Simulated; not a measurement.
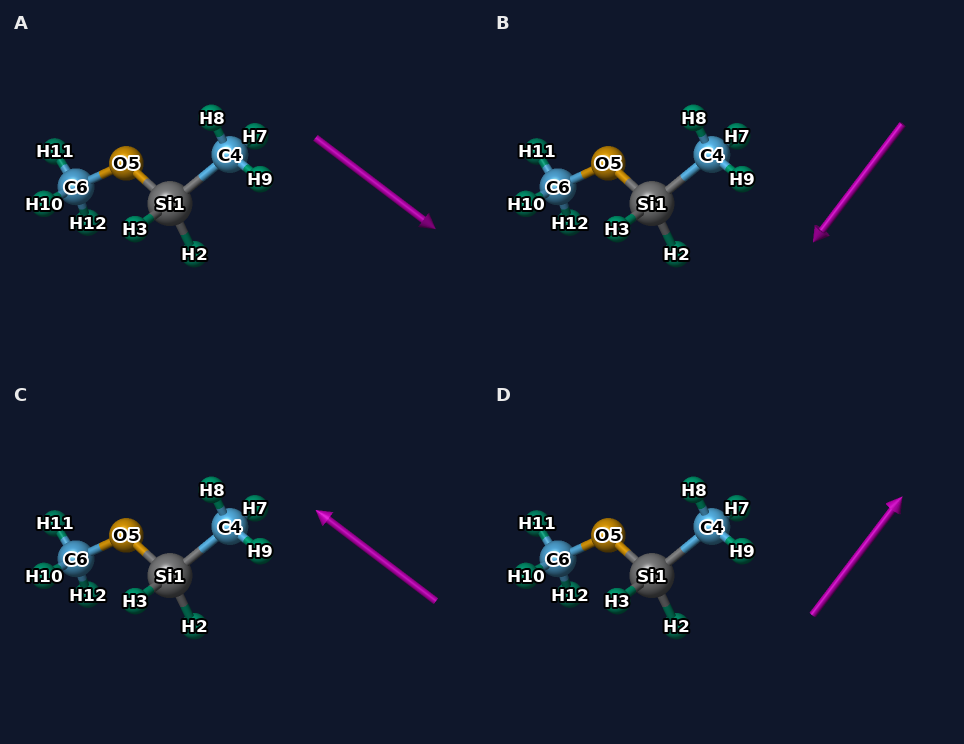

The same molecule four times, each with an arrow. The computed structure is the end point of a PBE0-D4/def2-TZVP optimisation. Level of theory: RKS PBE0-D4/def2-TZVP.

**Which arrow points along the dipole moment, from the negative to the positive end?**

B. The dipole moment is 0.27 D; it points from the side of H7, H8 to the side of H10, H12 (the outermost atoms at the two ends).

Cost: the PBE0-D4/def2-TZVP vibrational analysis behind this (12 atoms in its input) took 34 s on 8 threads of AMD EPYC 9R45. The host was shared with other jobs. The program was a development build.
